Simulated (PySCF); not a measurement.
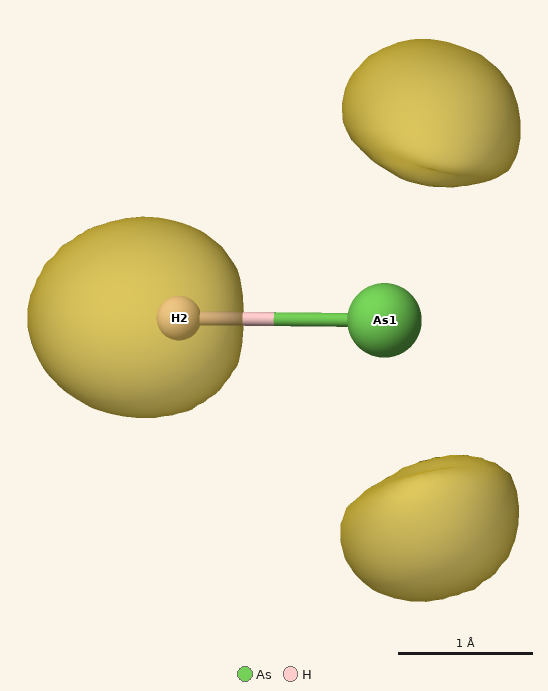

The picture shows: AsH (charge −1, doublet). Isosurface of the ELF at 0.9 (yellow), seen from one side. Core shells and regions of very low density are left out.

All numbers below come from PySCF, PBE0/def2-TZVPPD, non-relativistic Hamiltonian with scalar-relativistic core potentials where named, at a bond length of 1.548 Å.

Question: Where are the electrons localised?

Answer: The surface consists of one region around a hydrogen nucleus and two lobes on As, pointing away from the bonds (non-bonding electrons).

Values along some short contacts:
As–H (1.55 Å): the ELF climbs to about 1 towards the hydrogen, as it does in any bond to H.
